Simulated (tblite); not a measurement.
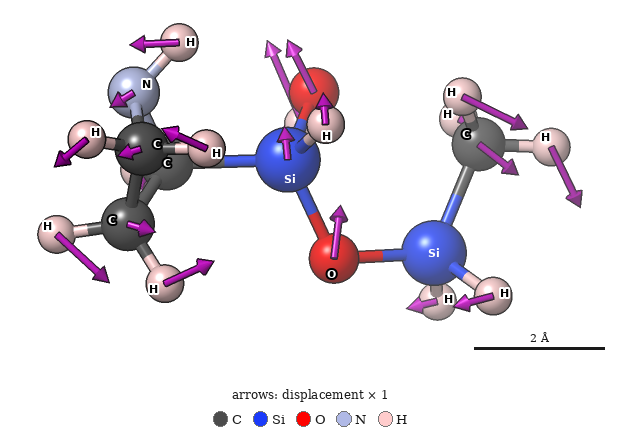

A relaxation of C$_{4}$H$_{13}$NO$_{2}$Si$_{2}$. The starting structure is drawn; purple arrows show the displacements, at their true length. The two geometries are superimposed by the best rigid fit.

Style: ball-and-stick. Shown at a tilt.

The calculation used GFN2-xTB geometry optimisation, gas phase (tblite). 

Describe the change and its energy.

The largest move after the best rigid fit is that of an H atom, 1.44 Å. By element the largest moves are H 1.44 Å, O 0.96 Å, C 0.82 Å, Si 0.55 Å, N 0.45 Å. Some distances before and after: O–Si 1.721 → 1.620 Å, C–Si 1.837 → 1.895 Å, O–Si 1.678 → 1.626 Å, C–C 1.495 → 1.539 Å. Among the angles between lasting bonds that change: Si–O–Si 115.0° → 154.7°, Si–O–H 108.2° → 121.9°, O–Si–H 109.1° → 100.8°. Among other motions, torsion angles change about O–Si by about 40°, O–Si by about 30°. After 118 geometry steps the energy has fallen by 120.8 kJ/mol. Cost: 2.5 s on 1 thread of Intel(R) Xeon(R) Processor @ 2.70GHz, on a shared host.
